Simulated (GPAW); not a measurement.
# Property calculation of AlF$_{4}$ (charge −1)

AlF$_{4}$, charge −1, SMILES [F][Al-]([F])([F])[F], computed with vdW-DF/dz(dzp), scalar-relativistic datasets (GPAW 26.7.0).

The geometry comes from this level: GFN2-xTB.

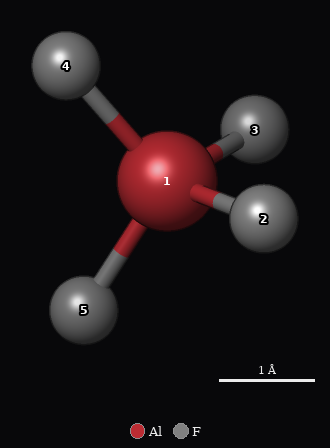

**Figure 1.** The input geometry (ball-and-stick view, seen at a tilt; atoms are numbered from 1 in the order of the input). Sticks mark near contacts. Bond lengths as drawn: Al–F 1.68 Å.

Key numbers:

- outcome: converged
- energy relative to the program's reference atoms: −65.2605 eV
- basis functions: 40
- largest force: 2.127 eV/Å
- HOMO: −3.10 eV
- LUMO: 6.04 eV
- hardware: 1 thread of Arm Neoverse V2, 24 GiB of memory available, shared host
- wall time: 17 s
- peak memory: 0.83 GiB

Notes:

Settings noted for this run: conv set to {"density": 1e-06}; nbands set to 150%; h set to 0.25 (from 0.22). On so coarse a grid the energy depends on the position of the molecule, which gives spurious forces.

Input (molecule_sp.py):
```python
import numpy as np
from ase import Atoms
from ase.io import write
from ase.units import Bohr
from gpaw import GPAW
from gpaw.utilities.adjust_cell import adjust_cell

# Atomic positions
positions_bohr = np.array(
              [[ -0.000113,   0.000132,   0.000283],
               [  0.022677,  -0.034941,   3.180504],
               [  2.992929,   0.020598,  -1.076048],
               [ -1.514275,   2.602625,  -1.026197],
               [ -1.501217,  -2.588415,  -1.078561]])
atoms = Atoms('AlFFFF', positions=positions_bohr * Bohr)
adjust_cell(atoms, 5.0, h=0.25)

# Calculator
dft = GPAW(mode='lcao',
           convergence={'density': 1e-06},
           basis='dz(dzp)',
           h=0.25,
           xc={'name': 'vdW-DF', 'backend': 'libvdwxc'},
           maxiter=100,
           nbands='150%',
           charge=-1,
           txt='-')
atoms.calc = dft

energy = atoms.get_potential_energy()
print(f'Energy = {energy:.5f} eV')
forces = atoms.get_forces()
print('Forces (eV/Ang)')
for symbol, f in zip(atoms.symbols, forces):
    print(f'{symbol:2} {f[0]:9.4f} {f[1]:9.4f} {f[2]:9.4f}')
homo, lumo = dft.get_homo_lumo()
print(f'HOMO: {homo:.3f} eV')
print(f'LUMO                    {lumo:.3f} eV')
print(f'Gap                     {lumo - homo:.3f} eV')
write('density.cube', atoms, data=dft.get_all_electron_density(gridrefinement=2) * Bohr**3)
```

Launched with:
```bash
python molecule_sp.py
```

Log:
```
__  _  _
 | _ |_)|_||  |
 |__||  | ||/\| - 26.7.0

units:  Angstrom and eV
cores:  1
OpenMP: False

Versions:
  Python: 3.12.14
  ASE:    3.29.0
  Numpy:  2.5.5
  Scipy:  1.18.1
  Libxc:  7.0.0

        _gpaw.cpython-312-aarch64-linux-gnu.so

Input parameters:
  mode=LCAO(),
  basis={'default': 'dz(dzp)'},
  charge=-1,
  convergence={'density': 1e-06},
  h=0.25,
  maxiter=100,
  nbands='150%',
  xc=XC(name='vdW-DF', backend='libvdwxc')
         .-------------------------------.
        /|                               |
       / |                               |
      /  |                               |
     /   |                               |
    /    |                               |
   /     |                               |
  /      |                               |
 *       |                               |
 |       |                               |
 |       |                               |
 |       |          F                    |
 |       |                               |
 |       |         FAl  F                |
 |       |       F                       |
 |       |                               |
 |       .-------------------------------.
 |      /                               /
 |     /                               /
 |    /                               /
 |   /                               /
 |  /                               /
 | /                               /
 |/                               /
 *-------------------------------*

Atoms  # Å, Bohr magnetons
|   | symbol |        x |        y |        z |    initial magnetic moments |
|---|--------|----------|----------|----------|-----------------------------|
| 0 |     Al | 6.108705 | 6.496310 | 5.944000 | ( 0.0000,  0.0000,  0.0000) |
| 1 |      F | 6.120765 | 6.477750 | 7.626900 | ( 0.0000,  0.0000,  0.0000) |
| 2 |      F | 7.692555 | 6.507140 | 5.374430 | ( 0.0000,  0.0000,  0.0000) |
| 3 |      F | 5.307445 | 7.873490 | 5.400810 | ( 0.0000,  0.0000,  0.0000) |
| 4 |      F | 5.314355 | 5.126510 | 5.373100 | ( 0.0000,  0.0000,  0.0000) |

Unit cell  # Å
| periodic |         x |         y |         z |   lengths |    angles |
|----------|-----------|-----------|-----------|-----------|-----------|
|       no | 13.000000 |  0.000000 |  0.000000 | 13.000000 | 90.000000 |
|       no |  0.000000 | 13.000000 |  0.000000 | 13.000000 | 90.000000 |
|       no |  0.000000 |  0.000000 | 13.000000 | 13.000000 | 90.000000 |

Number of symmetries: 1
Symmetry operations  # r_c * U_cc + t_c -> r_c
|   | kind |            matrix            |
|---|------|------------------------------|
| 0 |  E   |  1, 0, 0,  0, 1, 0,  0, 0, 1 |

BZ-sampling:
  Number of BZ points: 1
  Number of IBZ points: 1

  Monkhorst-Pack size: [1, 1, 1]
  Monkhorst-Pack shift: [0, 0, 0]

K-points  # in reciprocal-cell coordinates
|   |                                coordinates |     weight |
|---|--------------------------------------------|------------|
| 0 | (  0.00000000,   0.00000000,   0.00000000) | 1.00000000 |

basis functions: 40
Spin-components: 1 (collinear spins)
Bands:           24
Projectors:      25
Spin-degeneracy: 2
Datatype:        <class 'float'>

  Storage: CPU
  Wave functions: 7_680 bytes (7_680 per core)

Parallelization:
  kpt:    1
  domain: 1
  band:   1

Density:
  Valence electrons: 31.0
  Components: 1
  Grid points: [52 52 52]
  Charge: -1.0  # |e|

Potential:
  Grid points: [52 52 52]

species:
  Al:
    name:    Aluminium
    Z:       13.0
    valence: 3
    core:    10
    charge:  0.0  # [|e|]
    file:    Al.revPBE.gz
    compensation charges:
      type: gauss
      rc: 0.34  # [Å]
      lmax: 2
    cutoffs:
      filter: 1.91  # [Å]
      core: 2.36  # [Å]
    projectors
    | kind |    occ | energy [eV] | rcut [Å] |
    |------|--------|-------------|----------|
    |   3s |  2.000 |      -7.723 |    1.085 |
    |   3p |  1.000 |      -2.699 |    1.085 |
    |    s |        |      19.489 |    1.085 |
    |    p |        |      24.513 |    1.085 |
    |    d |        |       0.000 |    1.085 |

    LCAO basis set for Al:
      Name: dz(dzp)
      File: Al.dzp.basis.gz
      Number of radial functions: 4
      Number of spherical harmonics: 8
        l=0, rc=7.8750 Bohr: 3s-sz confined orbital
        l=1, rc=10.4219 Bohr: 3p-sz confined orbital
        l=0, rc=4.6094 Bohr: 3s-dz split-valence wave
        l=1, rc=6.2812 Bohr: 3p-dz split-valence wave
      Number of RI-basis functions 0

  F:
    name:    Fluorine
    Z:       9.0
    valence: 7
    core:    2
    charge:  0.0  # [|e|]
    file:    F.revPBE.gz
    compensation charges:
      type: gauss
      rc: 0.20  # [Å]
      lmax: 2
    cutoffs:
      filter: 1.14  # [Å]
      core: 0.74  # [Å]
    projectors
    | kind |    occ | energy [eV] | rcut [Å] |
    |------|--------|-------------|----------|
    |   2s |  2.000 |     -29.933 |    0.635 |
    |   2p |  5.000 |     -11.043 |    0.635 |
    |    s |        |      -2.721 |    0.635 |
    |    p |        |      16.168 |    0.635 |
    |    d |        |       0.000 |    0.635 |

    LCAO basis set for F:
      Name: dz(dzp)
      File: F.dzp.basis.gz
      Number of radial functions: 4
      Number of spherical harmonics: 8
        l=0, rc=3.8594 Bohr: 2s-sz confined orbital
        l=1, rc=4.8750 Bohr: 2p-sz confined orbital
        l=0, rc=2.0156 Bohr: 2s-dz split-valence wave
        l=1, rc=2.6094 Bohr: 2p-dz split-valence wave
      Number of RI-basis functions 0

Reference energy: -17469.073925  # eV

eigensolver:
  <gpaw.new.lcao.eigensolver.LCAOEigensolver object at 0xfaef0d00b320>
density mixing:
  MSR1-Mixer
  Pratt-step length: 0.05
  Maximum mixing coefficient: 0.75
  Old densities: 10
  SVD Regularization: 0.005
  Good broyden scale: 1.0
  Trust region scale: 1.0
  Backstep threshold: 4.0
  History deletion threshold: 6.0
  Fourier metric: weight=20.0, sigma=0.015

occupation numbers:
  # Zero width

FastPoissonSolver using
    Stencil: 6*3+1=19 point O(h^6) finite-difference Laplacian
    FFT axes: []
    FST axes: [np.int64(0), np.int64(1), np.int64(2)]

xc functional:
  name: vdW-DF with libvdwxc
  Mode: serial
  Semilocal: GGA_X_PBE_R+LDA_C_PW with 2 nearest neighbor stencil
  Local blocksize: 104 x 104 x 104
  PAW datasets: revPBE
interpolation: tri-quintic # 5. degree polynomial

         .-------------------------------.
        /|                               |
       / |                               |
      /  |                               |
     /   |                               |
    /    |                               |
   /     |                               |
  /      |                               |
 *       |                               |
 |       |                               |
 |       |                               |
 |       |          F                    |
 |       |                               |
 |       |         FAl  F                |
 |       |       F                       |
 |       |                               |
 |       .-------------------------------.
 |      /                               /
 |     /                               /
 |    /                               /
 |   /                               /
 |  /                               /
 | /                               /
 |/                               /
 *-------------------------------*

Atoms  # Å, Bohr magnetons
|   | symbol |        x |        y |        z |    initial magnetic moments |
|---|--------|----------|----------|----------|-----------------------------|
| 0 |     Al | 6.108705 | 6.496310 | 5.944000 | ( 0.0000,  0.0000,  0.0000) |
| 1 |      F | 6.120765 | 6.477750 | 7.626900 | ( 0.0000,  0.0000,  0.0000) |
| 2 |      F | 7.692555 | 6.507140 | 5.374430 | ( 0.0000,  0.0000,  0.0000) |
| 3 |      F | 5.307445 | 7.873490 | 5.400810 | ( 0.0000,  0.0000,  0.0000) |
| 4 |      F | 5.314355 | 5.126510 | 5.373100 | ( 0.0000,  0.0000,  0.0000) |

Unit cell  # Å
| periodic |         x |         y |         z |   lengths |    angles |
|----------|-----------|-----------|-----------|-----------|-----------|
|       no | 13.000000 |  0.000000 |  0.000000 | 13.000000 | 90.000000 |
|       no |  0.000000 | 13.000000 |  0.000000 | 13.000000 | 90.000000 |
|       no |  0.000000 |  0.000000 | 13.000000 | 13.000000 | 90.000000 |

Number of symmetries: 1
Symmetry operations  # r_c * U_cc + t_c -> r_c
|   | kind |            matrix            |
|---|------|------------------------------|
| 0 |  E   |  1, 0, 0,  0, 1, 0,  0, 0, 1 |

BZ-sampling:
  Number of BZ points: 1
  Number of IBZ points: 1

  Monkhorst-Pack size: [1, 1, 1]
  Monkhorst-Pack shift: [0, 0, 0]

K-points  # in reciprocal-cell coordinates
|   |                                coordinates |     weight |
|---|--------------------------------------------|------------|
| 0 | (  0.00000000,   0.00000000,   0.00000000) | 1.00000000 |

basis functions: 40
Spin-components: 1 (collinear spins)
Bands:           24
Projectors:      25
Spin-degeneracy: 2
Datatype:        <class 'float'>

  Storage: CPU
  Wave functions: 7_680 bytes (7_680 per core)

Parallelization:
  kpt:    1
  domain: 1
  band:   1

Density:
  Valence electrons: 31.0
  Components: 1
  Grid points: [52 52 52]
  Charge: -1.0  # |e|

Potential:
  Grid points: [52 52 52]

species:
  Al:
    name:    Aluminium
    Z:       13.0
    valence: 3
    core:    10
    charge:  0.0  # [|e|]
    file:    Al.revPBE.gz
    compensation charges:
      type: gauss
      rc: 0.34  # [Å]
      lmax: 2
    cutoffs:
      filter: 1.91  # [Å]
      core: 2.36  # [Å]
    projectors
    | kind |    occ | energy [eV] | rcut [Å] |
    |------|--------|-------------|----------|
    |   3s |  2.000 |      -7.723 |    1.085 |
    |   3p |  1.000 |      -2.699 |    1.085 |
    |    s |        |      19.489 |    1.085 |
    |    p |        |      24.513 |    1.085 |
    |    d |        |       0.000 |    1.085 |

    LCAO basis set for Al:
      Name: dz(dzp)
      File: Al.dzp.basis.gz
      Number of radial functions: 4
      Number of spherical harmonics: 8
        l=0, rc=7.8750 Bohr: 3s-sz confined orbital
        l=1, rc=10.4219 Bohr: 3p-sz confined orbital
        l=0, rc=4.6094 Bohr: 3s-dz split-valence wave
        l=1, rc=6.2812 Bohr: 3p-dz split-valence wave
      Number of RI-basis functions 0

  F:
    name:    Fluorine
    Z:       9.0
    valence: 7
    core:    2
    charge:  0.0  # [|e|]
    file:    F.revPBE.gz
    compensation charges:
      type: gauss
      rc: 0.20  # [Å]
      lmax: 2
    cutoffs:
      filter: 1.14  # [Å]
      core: 0.74  # [Å]
    projectors
    | kind |    occ | energy [eV] | rcut [Å] |
    |------|--------|-------------|----------|
    |   2s |  2.000 |     -29.933 |    0.635 |
    |   2p |  5.000 |     -11.043 |    0.635 |
    |    s |        |      -2.721 |    0.635 |
    |    p |        |      16.168 |    0.635 |
    |    d |        |       0.000 |    0.635 |

    LCAO basis set for F:
      Name: dz(dzp)
      File: F.dzp.basis.gz
      Number of radial functions: 4
      Number of spherical harmonics: 8
        l=0, rc=3.8594 Bohr: 2s-sz confined orbital
        l=1, rc=4.8750 Bohr: 2p-sz confined orbital
        l=0, rc=2.0156 Bohr: 2s-dz split-valence wave
        l=1, rc=2.6094 Bohr: 2p-dz split-valence wave
      Number of RI-basis functions 0

Reference energy: -17469.073925  # eV

eigensolver:
  <gpaw.new.lcao.eigensolver.LCAOEigensolver object at 0xfaef0d0ad9d0>
density mixing:
  MSR1-Mixer
  Pratt-step length: 0.05
  Maximum mixing coefficient: 0.75
  Old densities: 10
  SVD Regularization: 0.005
  Good broyden scale: 1.0
  Trust region scale: 1.0
  Backstep threshold: 4.0
  History deletion threshold: 6.0
  Fourier metric: weight=20.0, sigma=0.015

occupation numbers:
  # Zero width

FastPoissonSolver using
    Stencil: 6*3+1=19 point O(h^6) finite-difference Laplacian
    FFT axes: []
    FST axes: [np.int64(0), np.int64(1), np.int64(2)]

xc functional:
  name: vdW-DF with libvdwxc
  Mode: serial
  Semilocal: GGA_X_PBE_R+LDA_C_PW with 2 nearest neighbor stencil
  Local blocksize: 104 x 104 x 104
  PAW datasets: revPBE
interpolation: tri-quintic # 5. degree polynomial

Initialization done in: 3.813 s

convergence criteria:
- Maximum integral of absolute [dens]ity change: 1e-06 electrons / valence electron
- Maximum [total energy] change in last 3 cyles: 0.0005 eV / valence electron
- Maximum integral of absolute [eigenst]ate change: 4e-08 eV^2 / valence electron
maximum number of iterations: 100

SCF iterations
|iter     |     time |      energy | eigst |  dens |
|---------|----------|-------------|-------|-------|
|iter:   1| 00:00:03 |  -66.725254 |      c|       |
|iter:   2| 00:00:05 |  -66.541860 |      c| -1.11 |
|iter:   3| 00:00:06 |  -65.300572 |      c| -1.14 |
|iter:   4| 00:00:07 |  -65.261662 |      c| -1.80 |
|iter:   5| 00:00:08 |  -65.260695 |      c| -2.60 |
|iter:   6| 00:00:09 |  -65.260543c|      c| -3.02 |
|iter:   7| 00:00:10 |  -65.260540c|      c| -4.05 |
|iter:   8| 00:00:12 |  -65.260539c|      c| -4.59 |
|iter:   9| 00:00:13 |  -65.260539c|      c| -5.61 |
|iter:  10| 00:00:14 |  -65.260539c|      c| -5.98 |
|iter:  11| 00:00:15 |  -65.260539c|      c| -6.35c|

Converged in 11 steps
SCF loop duration: 11.678 s (1.062 s/step)
Energy contributions relative to reference atoms: (reference = -17469.073925)

Energy contributions:
  Kinetic:          70.198598
  Coulomb:         -58.039919
  Zero:              4.922344
  External:          0.000000
  Xc:              -82.341563
  Entropy:           0.000000
  Spinorbit:         0.000000
  ----------------------------
  Free energy:     -65.260539
  Extrapolated:    -65.260539

dipole moment: (-6.106459, -6.495847, -5.940146)  # |e|*Ang

Fermi level: 1.468
Eigenvalues  # (at kpt = [0.000, 0.000, 0.000])
| band index |      eig [eV] | occ [0-2] |
|------------|---------------|-----------|
|          0 |       -23.324 |     2.000 |
|        ... |               |           |
|          8 |        -3.768 |     2.000 |
|          9 |        -3.757 |     2.000 |
|         10 |        -3.754 |     2.000 |
|         11 |        -3.746 |     2.000 |
|         12 |        -3.743 |     2.000 |
|         13 |        -3.111 |     2.000 |
|         14 |        -3.110 |     2.000 |
|         15 |        -3.104 |     2.000 |
|         16 |         6.041 |     0.000 |
|         17 |         6.438 |     0.000 |
|         18 |         6.446 |     0.000 |
|         19 |         6.447 |     0.000 |
|         20 |        11.885 |     0.000 |
|         21 |        11.900 |     0.000 |
|         22 |        11.905 |     0.000 |
|         23 |        14.719 |     0.000 |

Gap: 9.145 eV
Transition (v -> c):
  (s=0, k=0, n=15, [0.00, 0.00, 0.00]) -> (s=0, k=0, n=16, [0.00, 0.00, 0.00])
No difference between direct/indirect transitions
vacuum-level: 0.000  # V
Energy = -65.26054 eV

Forces  # eV/Ang
|        x |        y |        z |
|----------|----------|----------|
|  0.02697 |  0.00115 |  0.02282 |  # Al   0
|  0.01007 |  0.10946 |  2.12380 |  # F    1
|  1.95295 |  0.05751 | -0.72278 |  # F    2
| -0.99880 |  1.68797 | -0.58849 |  # F    3
| -1.03716 | -1.65979 | -0.73661 |  # F    4

Force computation time: 0.033  # s
Forces (eV/Ang)
Al    0.0270    0.0011    0.0228
F     0.0101    0.1095    2.1238
F     1.9529    0.0575   -0.7228
F    -0.9988    1.6880   -0.5885
F    -1.0372   -1.6598   -0.7366
HOMO: -3.104 eV
LUMO                    6.041 eV
Gap                     9.145 eV
```

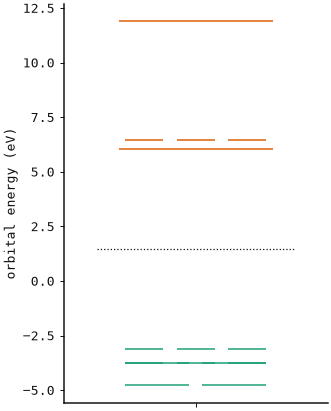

**Figure 2.** Orbital energies near the frontier; the dotted line parts filled from empty levels, and levels within 0.02 eV of each other stand side by side. Highest filled −3.10 eV, lowest empty 6.04 eV, 9.14 eV apart.
